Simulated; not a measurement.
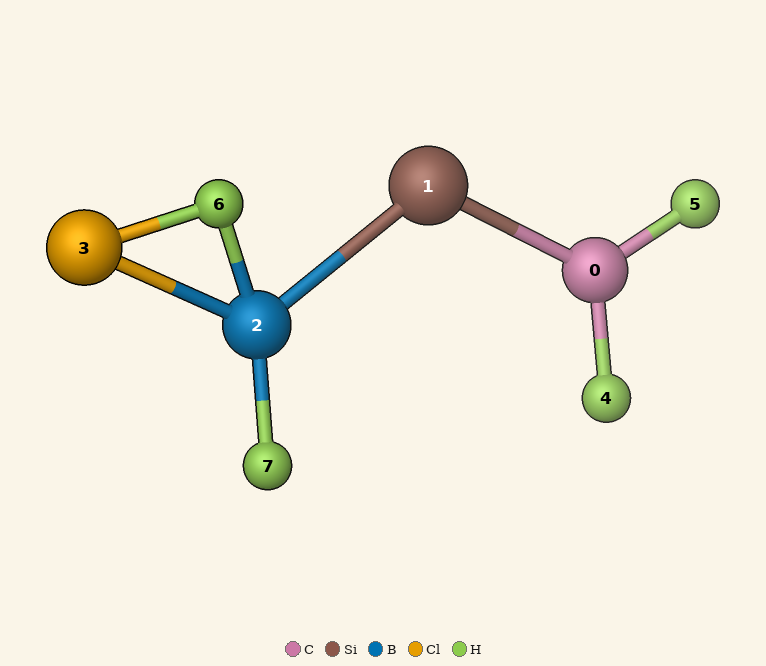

The picture shows the input geometry. Atoms are numbered from 0, in the order of the input.

Input:

```yaml
crystal:
  periodic: [false, false, false]
  atoms:
    - {symbol: C, position_ang: [0.347402, 1.466274, -0.664436]}
    - {symbol: Si, position_ang: [0.095545, 0.308670, 0.576995]}
    - {symbol: B, position_ang: [-0.384980, -1.542174, 0.075917]}
    - {symbol: Cl, position_ang: [-0.655380, -2.770107, 1.279619]}
    - {symbol: H, position_ang: [0.245914, 1.188278, -1.708531]}
    - {symbol: H, position_ang: [0.612550, 2.503235, -0.489762]}
    - {symbol: H, position_ang: [-0.145817, -1.659568, 1.194631]}
    - {symbol: H, position_ang: [-0.501056, -1.862318, -1.067284]}
basis:
  gaussian: {orbitals: def2-SVP}
hamiltonian: {xc: pbe, dispersion: d4}
relax: {f_tol: 0.03, max_steps: 250}
```

Command:

```sh
dft run in.yaml --threads 2 --pin off --events-out ev --progress --plain --max-ram 4352MiB
```

What the program printed (its end):

```
mean field -22157.60391988 eV, -814.2769250924 hartree, gradient 1.1e-5 eV, S^2 0.000000; 1 other end points of the search recorded, 0 dependent functions left out
the calculation of the forces begins
reference -22157.60395260 eV, -814.2769262945 hartree; 23, 23 occupied and 61, 61 virtual orbitals, 935 factors
Total energy: -22157.78361628 eV, -814.2835288131 hartree
Atom 0 at     0.524391     1.468913    -0.520870 Å, force     0.000364     0.006243     0.000187 eV/Å
Atom 1 at    -0.469752     0.222026     0.126210 Å, force     0.003955     0.003626     0.001277 eV/Å
Atom 2 at    -0.681308    -1.750515     0.199193 Å, force    -0.000401    -0.007075     0.007155 eV/Å
Atom 3 at    -0.632152    -2.670177     1.724746 Å, force     0.003065     0.013447    -0.008858 eV/Å
Atom 4 at     1.547098     1.312919    -0.901769 Å, force    -0.012604    -0.004128     0.006117 eV/Å
Atom 5 at     0.168682     2.512579    -0.504645 Å, force     0.007206    -0.002554    -0.000337 eV/Å
Atom 6 at     0.491632    -1.315801    -0.182665 Å, force    -0.000735    -0.003039    -0.001651 eV/Å
Atom 7 at    -1.334413    -2.147654    -0.743051 Å, force    -0.000849    -0.006520    -0.003891 eV/Å
Dipole moment:     0.066860     0.328898    -0.122701 e Å
```

Cost: a run of the calculation behind this (8 atoms in its input) needed 44 s on 2 threads of Arm Neoverse V2. The host was shared with other jobs. The program was a development build.
